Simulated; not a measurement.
**Mn2SbN3: density, localisation and related maps**

```xyz
12
Lattice="3.7929 0.0000 0.0000 0.0000 3.7929 0.0000 0.0000 0.0000 9.8444" Properties=species:S:1:pos:R:3 pbc="T T T"
Mn    0.0000    0.0000    2.0383
Mn    1.8964    1.8964    6.9605
Mn    0.0000    0.0000    7.8061
Mn    1.8964    1.8964    2.8839
Sb    0.0000    0.0000    4.9222
Sb    1.8964    1.8964    0.0000
N     0.0000    0.0000    0.0000
N     1.8964    1.8964    4.9222
N     0.0000    1.8964    2.4611
N     1.8964    0.0000    7.3833
N     1.8964    0.0000    2.4611
N     0.0000    1.8964    7.3833
```

Space group I4/mmm; a generated structure, not necessarily the stable one; the SCF solution may not be the lowest one; the program warned that another magnetic order may lie lower; spin-polarised.

Method: DFT PBE, scalar-relativistic, plane waves, PAW.

Core electrons are frozen (PAW), and the valence fields are smoothed inside the atomic spheres.

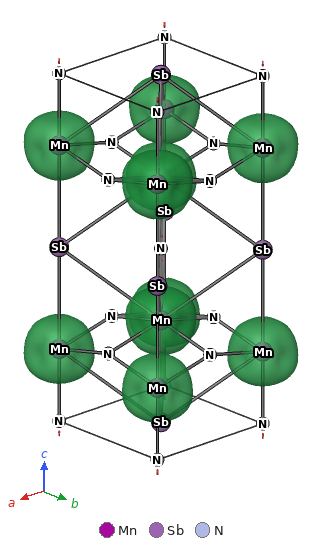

Figure 1. Isosurfaces of the spin density at +0.15 (green) and −0.15 e/Å³ (red), seen at an oblique angle. Sticks mark near contacts.

**Describe the spin distribution.**

The spin density sits on Mn: +2.5 μB (×4) in one cell of 12 atoms, with smaller moments on N (up to +0.06 μB): parallel moments (a ferromagnetic arrangement) in this solution. The cell of the calculation (6 atoms) carries 6.1 μB of net spin moment.

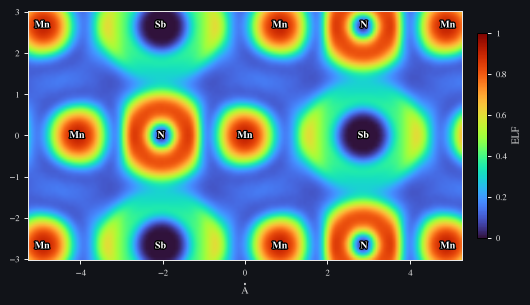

Figure 2. Electron localisation function on the (110) plane of the conventional cell.

**Read the bonding off the picture.**

- The section cuts through Mn, Sb and N sites.
- Mn–Sb (2.88 Å): the ELF is about 0.55 at the midpoint.
- Mn–N (2.04 Å): the ELF peaks at about 0.85 in the valence shell of N, 0.7 Å from its nucleus, and is about 0.30 at the midpoint (no shared electron pair shows on this line).
- The features right at Mn lie inside the PAW spheres, where the map follows smoothed inner orbitals and isn't to be read closely.

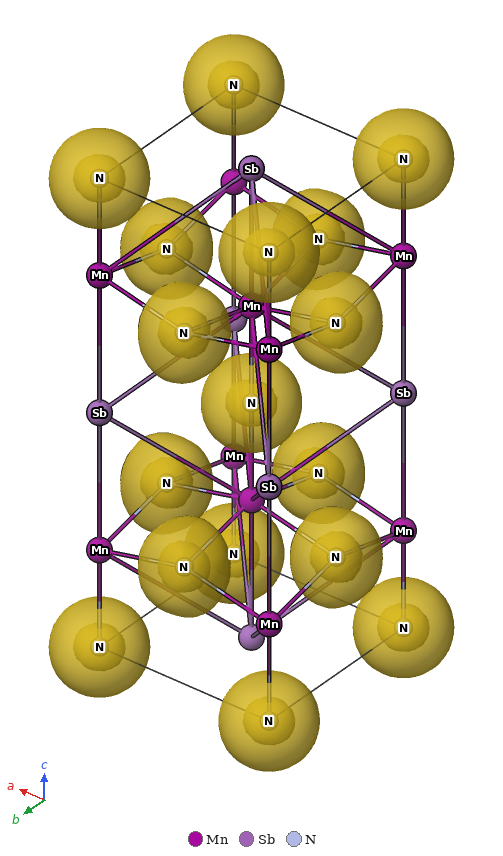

Figure 3. Isosurface of the ELF at 0.7 (yellow), seen at an oblique angle. Core shells and regions of very low density are left out. Sticks mark near contacts.

**What do the ELF domains correspond to?**

The ELF exceeds this value in six regions wrapped around N (the valence shell of each), counted in one cell of 12 atoms. Any copies at cell faces, edges or corners count once.


Mn–N (1.94 Å): the ELF peaks at about 0.85 in the valence shell of N, 0.6 Å from its nucleus, and is about 0.30 at the midpoint; no shared electron pair shows on this line.

**How much charge does the calculation move between the atoms?**

Electrons move from Mn and Sb towards N. Bader charges: Mn +1.43, Sb +1.00 and N −1.29 e.

The PBE single point behind this (6 atoms in its input) needed 4.4 min of wall time on one thread of Arm Neoverse V1, with a peak memory of 0.99 GiB. Launch command: `dft run input.yaml --threads 1 --pin off --max-ram 2560MiB --backend cpu --events-out ev --progress --plain --runs-dir out`. The host was shared, and the program was a development build.
